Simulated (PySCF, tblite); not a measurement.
# C₈H₁₄B₂: geometry, infrared bands and NMR shifts

Wanted: the infrared bands and NMR shifts of C₈H₁₄B₂ (`B[C@]1(CC=C)BCCC1=C`), by calculation.

Programs: tblite 0.8.0 and PySCF 2.14.0, with density-fitted response routines of our own. Each step states its level of theory. These are calculated values for one molecule in the gas phase, unless marked as measured. Atoms are numbered from 0 throughout.

### Step 1. The molecule as given

24 atoms, charge 0, multiplicity 1; geometry from: force field or distance geometry start.

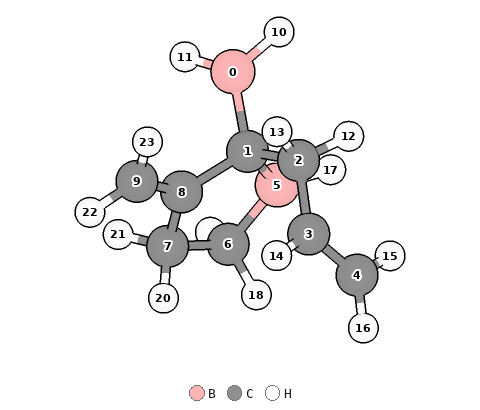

The starting geometry (boron pink, carbon grey, hydrogen white), atoms numbered.

### Step 2. Optimising the geometry with GFN2-xTB

The job: settings as JSON, then the geometry in Å.

```
{"job": {"kind": "relax", "xc": "GFN2-xTB", "basis": "xTB"}, "charge": 0, "multiplicity": 1}
B     -0.688300    -0.270200    -2.347400
C     -0.108900    -0.147100    -0.870900
C      1.443600     0.050400    -0.890600
C      2.041800     0.323900     0.455800
C      2.417000    -0.677400     1.284000
B     -0.526200    -1.456600    -0.072000
C     -1.434300    -1.098000     1.164500
C     -1.600100     0.423500     1.115900
C     -0.818600     0.913200    -0.072900
C     -0.777900     2.220800    -0.376500
H     -0.126700    -0.934800    -3.139100
H     -1.865900    -0.151800    -2.506900
H      1.928700    -0.821700    -1.354600
H      1.674300     0.929800    -1.539200
H      2.184400     1.352700     0.786000
H      2.296200    -1.713200     0.996600
H      2.854500    -0.445800     2.247500
H     -0.155100    -2.553100    -0.333500
H     -0.929900    -1.406800     2.113700
H     -2.408900    -1.615400     1.080900
H     -1.220300     0.891000     2.047500
H     -2.681100     0.683500     0.992500
H     -1.299000     2.959200     0.235000
H     -0.211100     2.563900    -1.237300
```

Launch:

```console
$ OMP_NUM_THREADS=1 python probes_run.py task.json out
```

This one command runs all jobs of the session in turn.

What it wrote:

```text
step      E/eV     max force
  0    -724.96006    1.962
  1    -725.07918    1.607
  2    -725.15914    0.968
  3    -725.21217    0.621
  4    -725.24339    0.308
  5    -725.25290    0.167
  6    -725.25797    0.130
  7    -725.26163    0.194
  8    -725.26433    0.125
  9    -725.26623    0.114
 10    -725.26777    0.111
 11    -725.26918    0.098
 12    -725.27022    0.071
 13    -725.27087    0.061
 14    -725.27138    0.061
 15    -725.27192    0.065
 16    -725.27254    0.058
 17    -725.27318    0.054
 18    -725.27381    0.058
 19    -725.27449    0.058
 20    -725.27530    0.073
 21    -725.27621    0.076
 22    -725.27701    0.069
 23    -725.27763    0.056
 24    -725.27817    0.056
 25    -725.27871    0.053
 26    -725.27925    0.053
 27    -725.27976    0.056
 28    -725.28026    0.043
 29    -725.28079    0.053
 30    -725.28133    0.061
 31    -725.28177    0.051
 32    -725.28209    0.034
 33    -725.28235    0.041
 34    -725.28265    0.044
 35    -725.28296    0.052
 36    -725.28322    0.043
 37    -725.28341    0.031
 38    -725.28356    0.026
 39    -725.28372    0.028
 40    -725.28388    0.034
 41    -725.28402    0.025
 42    -725.28416    0.027
 43    -725.28430    0.028
 44    -725.28450    0.039
 45    -725.28479    0.049
 46    -725.28516    0.047
 47    -725.28558    0.052
 48    -725.28601    0.052
 49    -725.28644    0.046
 50    -725.28691    0.047
 51    -725.28745    0.049
 52    -725.28804    0.055
 53    -725.28864    0.067
 54    -725.28926    0.067
 55    -725.28990    0.059
 56    -725.29032    0.093
 57    -725.29107    0.071
 58    -725.29173    0.076
 59    -725.29327    0.066
 60    -725.29412    0.077
 61    -725.29553    0.071
 62    -725.29675    0.075
 63    -725.29826    0.120
 64    -725.29755    0.323
 65    -725.30104    0.102
 66    -725.30239    0.074
 67    -725.30480    0.095
 68    -725.30613    0.120
 69    -725.30755    0.100
 70    -725.30878    0.067
 71    -725.30958    0.110
 72    -725.31045    0.094
 73    -725.31138    0.082
 74    -725.31314    0.108
 75    -725.31425    0.103
 76    -725.31612    0.098
 77    -725.31704    0.138
 78    -725.31904    0.105
 79    -725.32051    0.074
 80    -725.32227    0.074
 81    -725.32334    0.078
 82    -725.32472    0.070
 83    -725.32591    0.085
 84    -725.32686    0.058
 85    -725.32754    0.083
 86    -725.32815    0.062
 87    -725.32871    0.055
 88    -725.32913    0.043
 89    -725.32934    0.027
 90    -725.32955    0.034
 91    -725.32992    0.048
 92    -725.33033    0.057
 93    -725.33084    0.050
 94    -725.33138    0.052
 95    -725.33197    0.060
 96    -725.33266    0.069
 97    -725.33359    0.074
 98    -725.33488    0.097
 99    -725.33650    0.097
100    -725.33741    0.137
101    -725.33936    0.072
102    -725.34019    0.075
103    -725.34103    0.062
104    -725.34148    0.066
105    -725.34223    0.049
106    -725.34271    0.048
107    -725.34310    0.040
108    -725.34344    0.059
109    -725.34385    0.066
110    -725.34423    0.081
111    -725.34455    0.048
112    -725.34481    0.042
113    -725.34506    0.039
114    -725.34538    0.049
115    -725.34579    0.043
116    -725.34618    0.041
117    -725.34667    0.041
118    -725.34716    0.072
119    -725.34766    0.078
120    -725.34816    0.068
121    -725.34862    0.042
122    -725.34897    0.038
123    -725.34922    0.034
124    -725.34940    0.029
125    -725.34953    0.022
126    -725.34963    0.017
127    -725.34971    0.017
128    -725.34978    0.017
129    -725.34986    0.019
130    -725.34995    0.020
131    -725.35002    0.018
132    -725.35010    0.021
133    -725.35017    0.024
134    -725.35026    0.021
135    -725.35036    0.021
136    -725.35046    0.021
137    -725.35055    0.018
138    -725.35062    0.019
139    -725.35068    0.017
140    -725.35074    0.016
141    -725.35081    0.017
142    -725.35091    0.020
143    -725.35099    0.020
144    -725.35106    0.018
145    -725.35112    0.017
146    -725.35119    0.017
147    -725.35126    0.016
148    -725.35131    0.011
149    -725.35133    0.008
```

Along the way: (not every step is listed)

```
step  energy from step 0 (eV)  largest force (eV/Å)
   0                   0.0000                1.9625
   1                  -0.1191                1.6073
   2                  -0.1991                0.9679
   3                  -0.2521                0.6209
   4                  -0.2833                0.3081
   5                  -0.2928                0.1669
   6                  -0.2979                0.1296
   7                  -0.3016                0.1938
   8                  -0.3043                0.1251
  21                  -0.3161                0.0762
  34                  -0.3226                0.0441
  47                  -0.3255                0.0524
  60                  -0.3341                0.0767
  73                  -0.3513                0.0824
  86                  -0.3681                0.0621
  99                  -0.3764                0.0974
 112                  -0.3848                0.0425
 125                  -0.3895                0.0220
 138                  -0.3906                0.0187
 144                  -0.3910                0.0178
 145                  -0.3911                0.0167
 146                  -0.3911                0.0173
 147                  -0.3912                0.0161
 148                  -0.3913                0.0112
 149                  -0.3913                0.0079
```

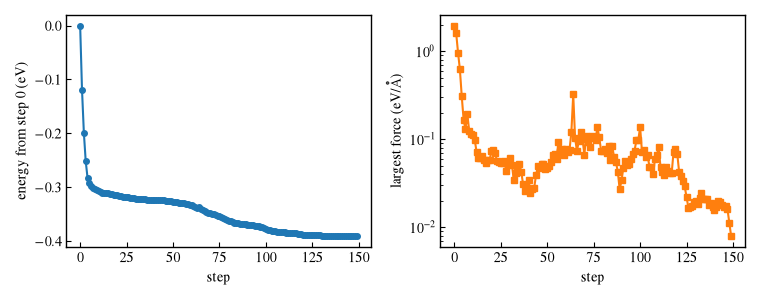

Energy and force, step by step.

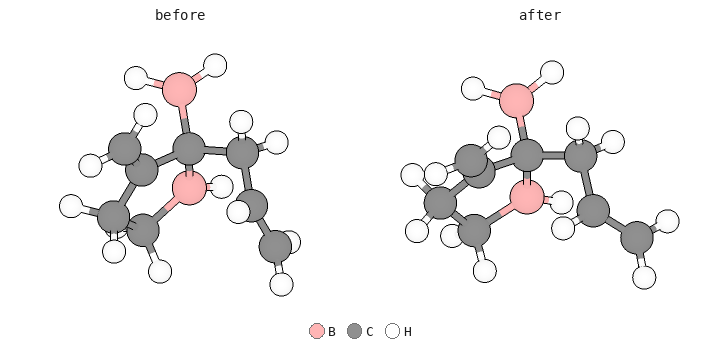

The geometry before (left) and after (right).

Close pairs (by a distance rule), those that changed most:

| bond | before (Å) | after (Å) | change (Å) |
| --- | --- | --- | --- |
| C3–C4 | 1.353 | 1.320 | -0.033 |
| C7–H21 | 1.119 | 1.093 | -0.025 |
| B0–H11 | 1.194 | 1.169 | -0.025 |
| C2–H13 | 1.117 | 1.093 | -0.024 |
| C6–H18 | 1.118 | 1.095 | -0.023 |
| C8–C9 | 1.343 | 1.322 | -0.021 |
| B5–H17 | 1.187 | 1.167 | -0.020 |
| B0–C1 | 1.591 | 1.571 | -0.020 |

The end geometry stands in the next job.

### Step 3. Vibrational analysis with GFN2-xTB

The job: settings as JSON, then the geometry in Å.

```
{"job": {"kind": "ir", "xc": "GFN2-xTB", "basis": "xTB"}, "charge": 0, "multiplicity": 1}
B     -0.808850    -0.468304    -2.131250
C     -0.133871    -0.151945    -0.748550
C      1.399998     0.029848    -0.850856
C      2.022475     0.117688     0.505433
C      2.952831    -0.702250     0.957274
B     -0.532334    -1.423947     0.121778
C     -1.611348    -0.971333     1.167322
C     -2.001189     0.458929     0.760631
C     -0.851124     0.988839    -0.054483
C     -0.531960     2.269308    -0.137530
H     -0.176658    -0.929188    -3.000121
H     -1.948345    -0.262520    -2.295070
H      1.829426    -0.808851    -1.399133
H      1.616578     0.945562    -1.407083
H      1.646221     0.915142     1.133451
H      3.344912    -1.504077     0.352513
H      3.368434    -0.607810     1.946653
H     -0.055993    -2.484624     0.027152
H     -1.140957    -0.953427     2.155984
H     -2.481691    -1.621160     1.271850
H     -2.221854     1.101460     1.613520
H     -2.893435     0.431212     0.129399
H     -1.088130     3.020987     0.398507
H      0.285128     2.630223    -0.738425
```

What it wrote:

```text
mode    cm-1     km/mol
  1      49.1      0.71
  2      75.7      0.26
  3      82.8      0.14
  4     118.7      0.94
  5     155.7      1.48
  6     190.3      1.98
  7     221.1      0.41
  8     240.0      1.55
  9     297.2      0.63
 10     350.0      3.16
 11     396.7      0.09
 12     419.8      1.23
 13     487.7      1.88
 14     528.8      1.13
 15     554.1      0.46
 16     623.7      9.14
 17     653.9      3.06
 18     698.5      0.41
 19     722.8     22.10
 20     768.7     54.05
 21     807.4     41.78
 22     812.4     26.98
 23     854.2     20.97
 24     866.5     52.73
 25     874.6     21.92
 26     893.2      7.21
 27     907.9     15.52
 28     928.7      4.37
 29     950.7     25.05
 30     976.5     59.04
 31    1020.8     17.70
 32    1031.6     19.26
 33    1045.0     37.35
 34    1070.1     52.98
 35    1097.3     34.37
 36    1113.8     50.55
 37    1154.6     41.93
 38    1181.7      8.10
 39    1203.3     71.85
 40    1209.7     27.91
 41    1236.8     42.42
 42    1256.0      3.71
 43    1269.6      8.53
 44    1293.4      1.71
 45    1304.8      0.67
 46    1416.6      3.27
 47    1423.7      2.47
 48    1448.9     12.48
 49    1472.7      1.17
 50    1475.6      7.07
 51    1718.5     15.02
 52    1724.7     32.61
 53    2637.4    125.14
 54    2668.6     97.21
 55    2676.6    162.85
 56    2936.4      5.34
 57    2949.4     31.30
 58    2954.1     50.52
 59    2984.3     39.98
 60    2992.5     42.02
 61    2997.3     39.10
 62    3056.2     29.75
 63    3093.5     25.33
 64    3097.0     32.17
 65    3117.3     61.60
 66    3118.5     46.19
```

The strongest bands and the atoms that carry them (share of the mass-weighted mode):

```csv
cm⁻¹,km/mol,atoms
769,54.0,"B5 24 %, H17 17 %, C6 12 %"
976,59.0,"C1 27 %, C2 17 %, H13 10 %"
1070,53.0,"B5 20 %, C1 15 %, H19 14 %, C6 13 %"
1203,71.8,"H11 26 %, H10 23 %, B0 12 %"
2637,125.1,"H10 49 %, H11 47 %"
2669,97.2,"H11 45 %, H10 40 %, B0 11 %"
2677,162.8,H17 88 %
3117,61.6,"H16 59 %, H15 29 %"
```

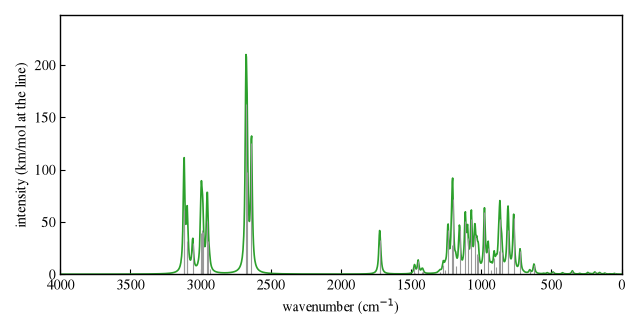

The infrared spectrum from these modes, unscaled. Lines are broadened to a width of 14 cm⁻¹ (Lorentzian).

### Step 4. NMR shieldings: PBE0/pcSseg-1

Settings changed since step 3:

```diff
@@ -1,2 +1,2 @@
-{"job": {"kind": "ir", "xc": "GFN2-xTB", "basis": "xTB"}, "charge": 0, "multiplicity": 1}
+{"job": {"kind": "nmr", "xc": "PBE0", "basis": "pcSseg-1"}, "charge": 0, "multiplicity": 1}
 B     -0.808850    -0.468304    -2.131250
```

With the program's defaults for keys left out, this is: GIAO PBE0/pcSseg-1 NMR shielding, non-relativistic, gas phase.

What it wrote:

```text
coarse grid: 19544 points
cycle   1  E = -362.2672260648  dE =  1.185e+00  |g| = 4.866e-01  |ddm| = 4.413e+00
cycle   2  E = -362.2670635412  dE =  1.625e-04  |g| = 5.010e-01  |ddm| = 9.902e-01
cycle   3  E = -362.3339038822  dE = -6.684e-02  |g| = 6.163e-02  |ddm| = 5.750e-01
cycle   4  E = -362.3344068476  dE = -5.030e-04  |g| = 4.264e-02  |ddm| = 1.117e-01
cycle   5  E = -362.3348347261  dE = -4.279e-04  |g| = 1.091e-02  |ddm| = 4.545e-02
cycle   6  E = -362.3348659012  dE = -3.118e-05  |g| = 2.012e-03  |ddm| = 1.250e-02
cycle   7  E = -362.3348669650  dE = -1.064e-06  |g| = 3.932e-04  |ddm| = 2.693e-03
final grid: 187288 points
cycle   8  E = -362.3937119047  dE = -7.324e-05  |g| = 9.727e-03  |ddm| = 5.797e-02
cycle   9  E = -362.3937002984  dE =  1.161e-05  |g| = 1.185e-02  |ddm| = 2.367e-02
cycle  10  E = -362.3937368407  dE = -3.654e-05  |g| = 2.400e-03  |ddm| = 1.440e-02
cycle  11  E = -362.3937382428  dE = -1.402e-06  |g| = 3.372e-04  |ddm| = 2.316e-03
cycle  12  E = -362.3937382693  dE = -2.657e-08  |g| = 1.023e-04  |ddm| = 3.733e-04
cycle  13  E = -362.3937382721  dE = -2.777e-09  |g| = 2.135e-05  |ddm| = 1.324e-04
cycle  14  E = -362.3937382722  dE = -1.116e-10  |g| = 5.787e-06  |ddm| = 2.970e-05
converged SCF energy = -362.3937382722

GIAO shielding tensors (ppm)
atom      isotropic    diamagn.    paramagn.     s11        s22        s33       span
  0 B       16.771     192.767    -175.996    -50.224    -22.826    123.361    173.585
  1 C       93.751     255.817    -162.066     18.199    114.875    148.178    129.979
  2 C      142.264     246.355    -104.091    120.800    141.392    164.601     43.801
  3 C       37.539     257.970    -220.431    -91.691     41.091    163.218    254.908
  4 C       67.742     252.929    -185.188    -41.004     86.859    157.371    198.375
  5 B        3.424     191.769    -188.345    -67.579    -28.598    106.449    174.028
  6 C      154.685     255.025    -100.341    138.561    154.629    170.864     32.303
  7 C      147.917     248.458    -100.541    116.030    151.858    175.862     59.832
  8 C       17.665     264.760    -247.095    -90.507     25.383    118.119    208.626
  9 C       77.253     252.315    -175.062    -27.069     92.147    166.680    193.749
 10 H       23.950      30.974      -7.024     16.406     27.183     28.261     11.855
 11 H       24.534      30.755      -6.222     16.532     27.032     30.037     13.505
 12 H       28.164      33.153      -4.989     25.549     27.308     31.636      6.087
 13 H       28.584      32.409      -3.825     25.266     28.087     32.397      7.131
 14 H       25.196      33.856      -8.660     21.020     23.492     31.075     10.056
 15 H       26.295      30.928      -4.633     23.052     25.652     30.181      7.130
 16 H       26.692      29.434      -2.742     23.897     25.449     30.729      6.832
 17 H       23.587      31.625      -8.037     16.577     25.756     28.429     11.852
 18 H       30.278      31.634      -1.356     26.018     28.649     36.166     10.147
 19 H       29.909      30.188      -0.279     24.835     28.739     36.152     11.317
 20 H       28.699      31.632      -2.933     24.528     28.528     33.042      8.513
 21 H       28.339      30.901      -2.562     23.871     27.251     33.895     10.024
 22 H       26.271      30.925      -4.654     23.672     24.921     30.220      6.547
 23 H       26.732      33.072      -6.340     24.338     24.848     31.010      6.672
```

It took 37 s on 1 thread of AMD EPYC 9R45, shared host; peak memory 1.1 GiB.

Shifts follow as δ = σ(reference) − σ, with reference shieldings (ppm) from runs at the same level and on the same kind of geometry: 1H TMS 31.72, 13C TMS 186.9, 11B BF3·OEt2 100.1. The references are single molecules in the gas phase. Atoms listed in one row are averaged.

```
   atoms                                              environment  σ (ppm)  δ (ppm)  δ scaled to CDCl3
      C8                          fully substituted alkene carbon     17.7    169.3              163.3
      C3                                                alkene CH     37.5    149.4              143.9
      C4                                     terminal =CH2 carbon     67.7    119.2              114.4
      C9                                     terminal =CH2 carbon     77.3    109.7              105.1
      C1       allylic fully substituted sp3 carbon bonded to 2 B     93.8     93.2               89.0
      C2                                          allylic sp3 CH2    142.3     44.7               41.7
      C7                                          allylic sp3 CH2    147.9     39.0               36.2
      C6                                      sp3 CH2 bonded to B    154.7     32.2               29.6
     H17  hydrogen on a boron bonded to 2 C, in a 5-membered ring    23.59     8.13                  –
H10, H11                          hydrogen on a boron bonded to C    24.24     7.48                  –
     H14                                 hydrogen on an alkene CH    25.20     6.52               6.25
     H22                       hydrogen on a terminal =CH2 carbon    26.27     5.45               5.24
     H15                       hydrogen on a terminal =CH2 carbon    26.30     5.42               5.22
     H16                       hydrogen on a terminal =CH2 carbon    26.69     5.03               4.84
     H23                       hydrogen on a terminal =CH2 carbon    26.73     4.98               4.80
     H12                           hydrogen on an allylic sp3 CH2    28.16     3.55               3.45
     H21                           hydrogen on an allylic sp3 CH2    28.34     3.38               3.29
     H13                           hydrogen on an allylic sp3 CH2    28.58     3.13               3.06
     H20                           hydrogen on an allylic sp3 CH2    28.70     3.02               2.95
     H19                       hydrogen on an sp3 CH2 bonded to B    29.91     1.81               1.81
     H18                       hydrogen on an sp3 CH2 bonded to B    30.28     1.44               1.46
      B5             boron bonded to 2 C, H, in a 5-membered ring      3.4     96.6                  –
      B0                                   boron bonded to C, 2 H     16.8     83.3                  –
```

The scaled column applies a straight-line fit of computed shieldings to shifts measured in CDCl3 (root-mean-square error 0.16 ppm for H, 1.9 ppm for C).

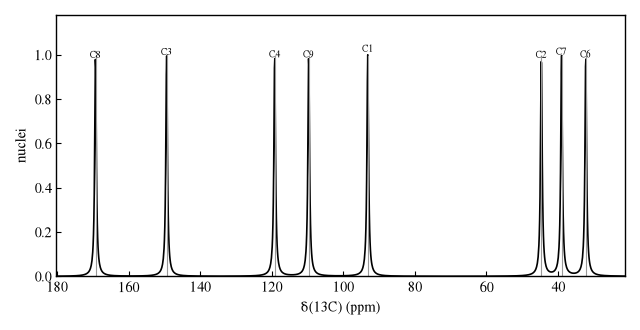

13C lines at the computed shifts, without couplings. Lines are broadened to a width of 0.55 ppm (Lorentzian).

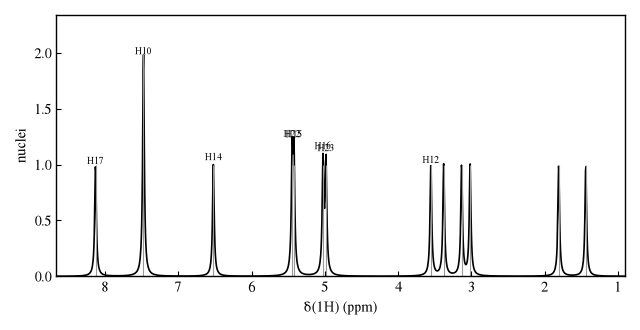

1H lines at the computed shifts, without couplings. Lines are broadened to a width of 0.03 ppm (Lorentzian).

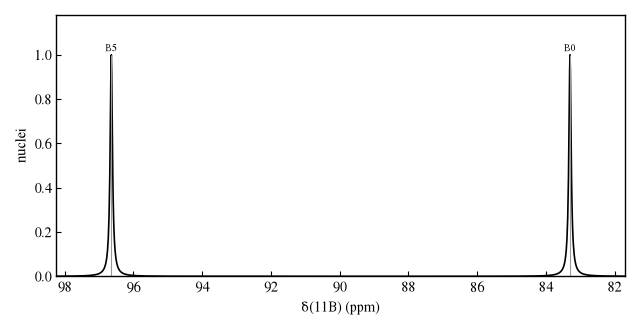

11B lines at the computed shifts, without couplings. Lines are broadened to a width of 0.08 ppm (Lorentzian).

Charges from the same density, by scheme (e):

```csv
atoms,Mulliken,IAO,Hirshfeld,ESP fit
B0,0.26,0.06,0.15,0.14
C1,-0.70,-0.23,-0.11,0.32
C2,-0.07,-0.23,-0.06,-0.18
C3,-0.24,-0.13,-0.04,-0.04
C4,-0.13,-0.33,-0.11,-0.52
B5,0.43,0.20,0.17,0.31
C6,-0.47,-0.41,-0.14,-0.41
C7,-0.09,-0.26,-0.07,0.00
C8,-0.33,0.05,0.02,-0.01
C9,-0.04,-0.37,-0.12,-0.62
```

Hirshfeld charges:

B0 0.15; C1 -0.11; C2 -0.06; C3 -0.04; C4 -0.11; B5 0.17; C6 -0.14; C7 -0.07; C8 0.02; C9 -0.12; H10 -0.05; H11 -0.06; H12 0.04; H13 0.04; H14 0.04; H15 0.04; H16 0.04; H17 -0.05; H18 0.05; H19 0.04; H20 0.04; H21 0.04; H22 0.04; H23 0.04

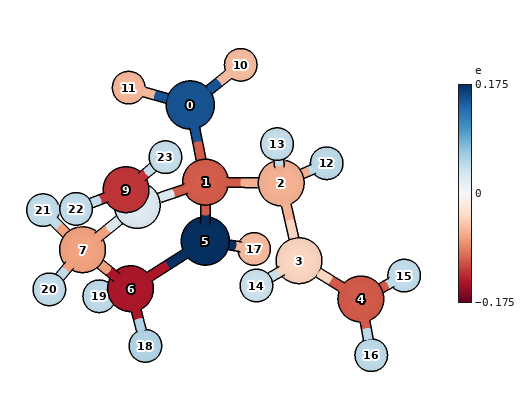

Hirshfeld charges, as colours on the atoms.

Mayer bond orders: B0–C1 0.94, C1–C2 1.02, C2–C3 1.04, C3–C4 1.98, C1–B5 0.90, B5–C6 0.99, C6–C7 1.05, C7–C8 1.03, C8–C9 2.01, C8–C1 0.95.

Ring of atoms C1, B5, C6, C7, C8: NICS(0) 4.5, NICS(1) -1.4, NICS(1)zz -2.3 ppm (means of both faces; NICS(1) differs between them: -2.6 and -0.2).

### Step 5. Summary of results

| quantity | value |
| --- | --- |
| strongest single infrared mode (GFN2-xTB) | 2677 cm⁻¹, 163 km/mol |
| zero-point energy (GFN2-xTB) | 122.9 kcal/mol |
| 13C shifts against TMS (PBE0/pcSseg-1) | 169.3, 149.4, 119.2, 109.7, 93.2, 44.7, 39.0, 32.2 ppm |
| 1H shifts against TMS (PBE0/pcSseg-1, means over atoms taken as alike) | 8.13, 7.48, 6.52, 5.45, 5.42, 5.03, 4.98, 3.55, 3.38, 3.13, 3.02, 1.81, 1.44 ppm |
| 11B shifts against BF3·OEt2 (PBE0/pcSseg-1) | 96.6, 83.3 ppm |

Over 149 steps the energy fell by 0.391 eV; of the close pairs, C3–C4 changed most, 1.353 to 1.320 Å. All 66 modes are real, so the xTB geometry is a minimum. The strongest single mode, at 2677 cm⁻¹, moves mainly H17. Unscaled tight-binding wavenumbers are off by several per cent, some by more. Its intensities can rank the bands wrongly. At PBE0/pcSseg-1: The largest span, 255 ppm, is at C3, where the paramagnetic term is -220 ppm.
